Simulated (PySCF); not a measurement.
C₈H₂₀O₄Si: geometry relaxation (part 1 of 2)

C₈H₂₀O₄Si (tetraethyl orthosilicate), SMILES CCO[Si](OCC)(OCC)OCC, computed with PBE0-D3(BJ)/def2-SVP geometry optimisation, gas phase (PySCF 2.14.0).

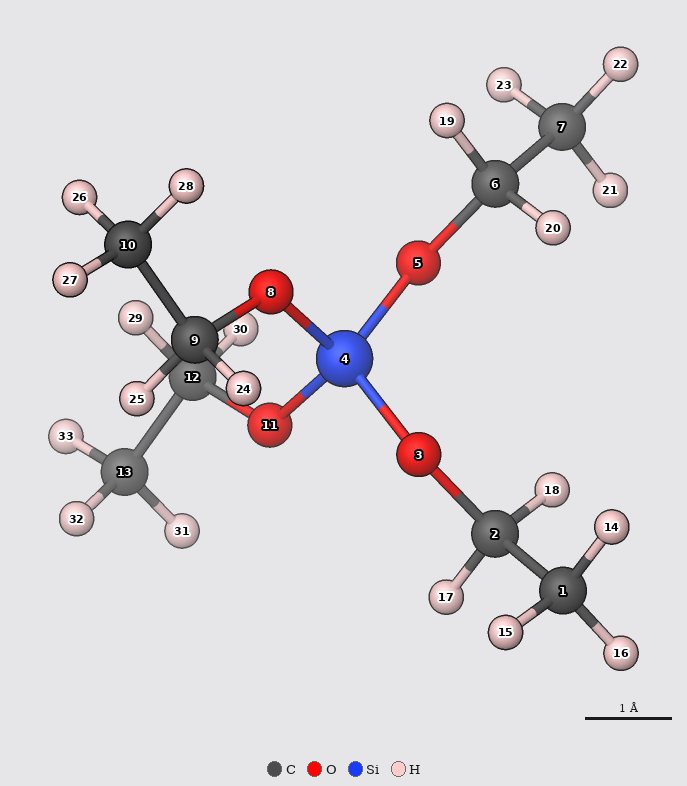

Fig. 1: The starting structure (ball-and-stick view, seen on its broad side; atoms are numbered from 1 in the order of the input).

**Input**
```
{"job": {"xc": "PBE0", "basis": "def2-SVP", "d3": "d3bj", "grid": 1, "kind": "geom"}, "charge": 0, "multiplicity": 1}
C     -1.826290    -2.890950    -2.005826
C     -0.737177    -2.385745    -1.071975
O     -0.781548    -0.976618    -1.031938
Si    -0.000827     0.000681     0.001008
O     -0.398505    -0.184281     1.562781
C     -1.662819     0.023881     2.151865
C     -1.648401    -0.525870     3.569799
O     -0.398192     1.519979    -0.405229
C     -0.244792     2.135432    -1.664855
C     -0.490658     3.629352    -1.520471
O      1.576630    -0.356339    -0.122526
C      2.643560     0.232133     0.587476
C      3.958810    -0.202314    -0.040613
H     -2.802128    -2.583409    -1.639075
H     -1.684478    -2.473186    -2.998842
H     -1.792380    -3.975388    -2.065248
H      0.251269    -2.699234    -1.424234
H     -0.880116    -2.786689    -0.061921
H     -1.878490     1.097474     2.154811
H     -2.432984    -0.476344     1.553704
H     -1.444130    -1.593230     3.552819
H     -2.610279    -0.353606     4.044748
H     -0.870490    -0.035228     4.148239
H     -0.959030     1.690680    -2.365787
H      0.765747     1.946616    -2.044704
H      0.230473     4.059269    -0.830179
H     -0.396648     4.117298    -2.486681
H     -1.488705     3.802857    -1.127672
H      2.545740     1.323234     0.558495
H      2.589739    -0.085626     1.634046
H      4.036618    -1.285847    -0.021623
H      4.003839     0.128476    -1.074982
H      4.792765     0.226186     0.508424
```

The first line tells a small driver script what to run in PySCF; the rest is the geometry in Å.

Command:
```bash
OMP_NUM_THREADS=1 python <driver script> task.json out
```

**What the program printed**
```
step   0  E = -906.09463658  max force = 0.016536
step   1  E = -906.09887148  max force = 0.002863
step   2  E = -906.09904974  max force = 0.000432
step   3  E = -906.09910866  max force = 0.000434
step   4  E = -906.09915612  max force = 0.000740
step   5  E = -906.09918295  max force = 0.000688
step   6  E = -906.09920744  max force = 0.000397
step   7  E = -906.09923613  max force = 0.000276
step   8  E = -906.09926393  max force = 0.000460
step   9  E = -906.09932412  max force = 0.000702
step  10  E = -906.09936386  max force = 0.000665
step  11  E = -906.09939531  max force = 0.000329
step  12  E = -906.09941809  max force = 0.000454
step  13  E = -906.09943214  max force = 0.000388
optimisation converged
```

**Trajectory as extended XYZ (Å, eV, eV/Å), 7 of the 14 frames kept, from step=0 to step=13**
```
33
Properties=species:S:1:pos:R:3:forces:R:3 step=0 energy=-24656.09093
C    -1.8263   -2.8910   -2.0058    0.6239   0.2501   0.5616
C    -0.7372   -2.3857   -1.0720   -0.3872   0.3421  -0.3631
O    -0.7815   -0.9766   -1.0319   -0.5173  -0.4475  -0.4028
Si   -0.0008    0.0007    0.0010    0.0048  -0.0002  -0.0042
O    -0.3985   -0.1843    1.5628   -0.1868  -0.2567   0.7232
C    -1.6628    0.0239    2.1519    0.4933  -0.2367   0.3101
C    -1.6484   -0.5259    3.5698   -0.0548   0.3109  -0.8186
O    -0.3982    1.5200   -0.4052   -0.0645   0.7660  -0.1124
C    -0.2448    2.1354   -1.6649   -0.1895   0.3074   0.5198
C    -0.4907    3.6294   -1.5205    0.1704  -0.8503  -0.1204
O     1.5766   -0.3563   -0.1225    0.7659  -0.0896  -0.2048
C     2.6436    0.2321    0.5875    0.0779  -0.4134  -0.4696
C     3.9588   -0.2023   -0.0406   -0.7354   0.2895   0.3785
H    -2.8021   -2.5834   -1.6391   -0.4279   0.1062   0.1290
H    -1.6845   -2.4732   -2.9988    0.0454   0.1507  -0.4342
H    -1.7924   -3.9754   -2.0652   -0.0368  -0.4794  -0.0716
H     0.2513   -2.6992   -1.4242    0.2685  -0.1795  -0.0580
H    -0.8801   -2.7867   -0.0619   -0.0083  -0.2079   0.2586
H    -1.8785    1.0975    2.1548   -0.1697   0.2886   0.0094
H    -2.4330   -0.4763    1.5537   -0.3006  -0.0879  -0.1249
H    -1.4441   -1.5932    3.5528    0.0771  -0.4514   0.0306
H    -2.6103   -0.3536    4.0447   -0.4055   0.0469   0.2730
H    -0.8705   -0.0352    4.1482    0.3157   0.2034   0.2763
H    -0.9590    1.6907   -2.3658   -0.1477  -0.0946  -0.2803
H     0.7658    1.9466   -2.0447    0.2660  -0.0211  -0.2066
H     0.2305    4.0593   -0.8302    0.2928   0.2186   0.2767
H    -0.3967    4.1173   -2.4867    0.0284   0.2810  -0.4007
H    -1.4887    3.8029   -1.1277   -0.4273   0.1046   0.1535
H     2.5457    1.3232    0.5585    0.0429   0.3317   0.0702
H     2.5897   -0.0856    1.6341    0.0457  -0.0089   0.3293
H     4.0366   -1.2858   -0.0216    0.0679  -0.4609   0.0059
H     4.0038    0.1285   -1.0750    0.0563   0.1296  -0.4358
H     4.7928    0.2262    0.5084    0.4165   0.1586   0.2020
33
Properties=species:S:1:pos:R:3:forces:R:3 step=2 energy=-24656.21102
C    -1.7472   -2.9329   -2.0261   -0.0222   0.0050  -0.0065
C    -0.7136   -2.3743   -1.0783    0.0070  -0.0017  -0.0013
O    -0.8425   -0.9699   -1.0230    0.0040   0.0108   0.0093
Si   -0.0033    0.0005    0.0041    0.0002  -0.0028  -0.0031
O    -0.3883   -0.2349    1.5844    0.0095   0.0035  -0.0130
C    -1.6516    0.0513    2.1453   -0.0025   0.0087  -0.0001
C    -1.6850   -0.4364    3.5734    0.0062  -0.0131   0.0143
O    -0.3738    1.5575   -0.3696    0.0023  -0.0111   0.0071
C    -0.2646    2.1140   -1.6619   -0.0016  -0.0009  -0.0092
C    -0.5346    3.5975   -1.5898    0.0019   0.0179   0.0161
O     1.5917   -0.3505   -0.1770   -0.0112  -0.0025   0.0028
C     2.6265    0.2122    0.6002   -0.0042   0.0008   0.0034
C     3.9607   -0.2188    0.0410    0.0124  -0.0023  -0.0157
H    -2.7604   -2.6664   -1.6885    0.0064  -0.0104  -0.0057
H    -1.6069   -2.5199   -3.0365    0.0013  -0.0039   0.0084
H    -1.6754   -4.0299   -2.0837    0.0089   0.0124   0.0019
H     0.3051   -2.6434   -1.4110    0.0003   0.0052   0.0027
H    -0.8463   -2.8087   -0.0696    0.0001   0.0001   0.0003
H    -1.8422    1.1388    2.1006    0.0017  -0.0021  -0.0016
H    -2.4495   -0.4382    1.5558    0.0005  -0.0011  -0.0017
H    -1.5020   -1.5211    3.6129   -0.0063   0.0084   0.0034
H    -2.6622   -0.2299    4.0362    0.0101   0.0043  -0.0100
H    -0.9043    0.0612    4.1684   -0.0081  -0.0025  -0.0059
H    -0.9808    1.6206   -2.3434    0.0001  -0.0050   0.0040
H     0.7464    1.9295   -2.0715   -0.0005  -0.0009   0.0002
H     0.1846    4.0854   -0.9144   -0.0070   0.0019  -0.0120
H    -0.4504    4.0616   -2.5844   -0.0036  -0.0139   0.0058
H    -1.5467    3.7860   -1.2007    0.0071  -0.0028  -0.0054
H     2.5488    1.3157    0.5951    0.0020  -0.0009   0.0006
H     2.5224   -0.1110    1.6517   -0.0036  -0.0013  -0.0018
H     4.0514   -1.3154    0.0619   -0.0031   0.0084   0.0021
H     4.0626    0.1100   -1.0045    0.0051  -0.0013   0.0111
H     4.7885    0.2117    0.6250   -0.0133  -0.0067  -0.0004
33
Properties=species:S:1:pos:R:3:forces:R:3 step=4 energy=-24656.21391
C    -1.6713   -2.9100   -2.0741    0.0227  -0.0029   0.0253
C    -0.6784   -2.3435   -1.0876   -0.0185   0.0221  -0.0204
O    -0.8457   -0.9435   -1.0036   -0.0052  -0.0335   0.0004
Si    0.0090    0.0215    0.0152   -0.0009   0.0043   0.0016
O    -0.3650   -0.1946    1.6004   -0.0279  -0.0001   0.0186
C    -1.6261    0.1177    2.1550    0.0293  -0.0131   0.0132
C    -1.6717   -0.3453    3.5914   -0.0105   0.0170  -0.0265
O    -0.3523    1.5780   -0.3684    0.0002   0.0077  -0.0380
C    -0.3095    2.0907   -1.6840   -0.0109   0.0195   0.0297
C    -0.6530    3.5608   -1.6600    0.0187  -0.0260  -0.0101
O     1.5967   -0.3568   -0.1704    0.0294   0.0088   0.0110
C     2.6314    0.1596    0.6400    0.0006  -0.0253  -0.0237
C     3.9637   -0.3244    0.1201   -0.0182   0.0235   0.0163
H    -2.7010   -2.6883   -1.7572   -0.0113   0.0048   0.0030
H    -1.5190   -2.4712   -3.0711    0.0028   0.0097  -0.0079
H    -1.5577   -4.0015   -2.1523   -0.0047  -0.0120  -0.0090
H     0.3554   -2.5768   -1.3985    0.0053  -0.0054  -0.0008
H    -0.8255   -2.8028   -0.0923   -0.0019  -0.0064   0.0064
H    -1.8010    1.2065    2.0914   -0.0043   0.0070   0.0019
H    -2.4282   -0.3710    1.5712   -0.0091  -0.0018  -0.0031
H    -1.5137   -1.4321    3.6531    0.0034  -0.0115  -0.0018
H    -2.6461   -0.1076    4.0433   -0.0081  -0.0007   0.0135
H    -0.8846    0.1480    4.1803    0.0111   0.0036   0.0054
H    -1.0177    1.5354   -2.3243   -0.0031  -0.0042  -0.0054
H     0.6981    1.9414   -2.1149    0.0058   0.0035  -0.0068
H     0.0555    4.1104   -1.0231    0.0055   0.0103   0.0062
H    -0.6119    3.9848   -2.6744   -0.0077   0.0102  -0.0098
H    -1.6647    3.7157   -1.2573   -0.0111  -0.0049   0.0087
H     2.5991    1.2650    0.6364    0.0055   0.0098   0.0015
H     2.4812   -0.1624    1.6858    0.0010   0.0009   0.0083
H     4.0115   -1.4230    0.1412   -0.0070  -0.0122  -0.0006
H     4.1137    0.0038   -0.9190    0.0032   0.0011  -0.0114
H     4.7857    0.0729    0.7339    0.0159  -0.0037   0.0042
33
Properties=species:S:1:pos:R:3:forces:R:3 step=6 energy=-24656.21531
C    -1.5487   -2.8916   -2.1356    0.0172  -0.0071   0.0057
C    -0.6110   -2.3313   -1.0935   -0.0073   0.0075   0.0007
O    -0.8177   -0.9400   -0.9762   -0.0016  -0.0204  -0.0096
Si    0.0401    0.0516    0.0139    0.0008  -0.0002  -0.0008
O    -0.3284   -0.1060    1.6078   -0.0092  -0.0008   0.0107
C    -1.5738    0.2584    2.1648    0.0075  -0.0064   0.0006
C    -1.6176   -0.1582    3.6151   -0.0104   0.0064  -0.0119
O    -0.3313    1.5911   -0.4224   -0.0080   0.0026  -0.0051
C    -0.3977    2.0541   -1.7543   -0.0030  -0.0034   0.0118
C    -0.8979    3.4784   -1.7662    0.0119  -0.0091  -0.0165
O     1.6254   -0.3463   -0.1533    0.0110   0.0134   0.0067
C     2.6556    0.0949    0.7055    0.0009  -0.0076  -0.0018
C     3.9672   -0.5100    0.2666   -0.0054   0.0127   0.0033
H    -2.5969   -2.7184   -1.8501   -0.0043   0.0100   0.0033
H    -1.3753   -2.4080   -3.1083    0.0002   0.0044  -0.0055
H    -1.3935   -3.9745   -2.2528   -0.0072  -0.0110  -0.0033
H     0.4401   -2.5305   -1.3681    0.0010  -0.0033  -0.0013
H    -0.7865   -2.8234   -0.1185   -0.0005   0.0001   0.0006
H    -1.7200    1.3491    2.0688    0.0000   0.0021  -0.0008
H    -2.3956   -0.2259    1.6045   -0.0035   0.0015   0.0030
H    -1.4903   -1.2469    3.7094    0.0043  -0.0051  -0.0008
H    -2.5803    0.1212    4.0686   -0.0060   0.0001   0.0103
H    -0.8111    0.3303    4.1817    0.0100   0.0020   0.0003
H    -1.0664    1.4017   -2.3438    0.0011   0.0019  -0.0030
H     0.6026    1.9969   -2.2228    0.0007   0.0039  -0.0002
H    -0.2249    4.1296   -1.1890    0.0016   0.0038   0.0082
H    -0.9526    3.8596   -2.7969   -0.0064   0.0117  -0.0056
H    -1.9006    3.5402   -1.3178   -0.0045  -0.0053   0.0063
H     2.7187    1.1990    0.6844    0.0013   0.0006  -0.0031
H     2.4227   -0.1933    1.7460   -0.0004   0.0041   0.0015
H     3.9141   -1.6084    0.2953   -0.0041  -0.0063   0.0016
H     4.2074   -0.2066   -0.7631    0.0019  -0.0037  -0.0091
H     4.7847   -0.1830    0.9263    0.0105   0.0008   0.0037
```

Timing: the PBE0-D3(BJ)/def2-SVP geometry optimisation behind this (33 atoms in its input) took 18 min (wall time) on one thread of Arm Neoverse V1, with a peak memory of 1.6 GiB. The host was shared with other jobs, which can slow a run.
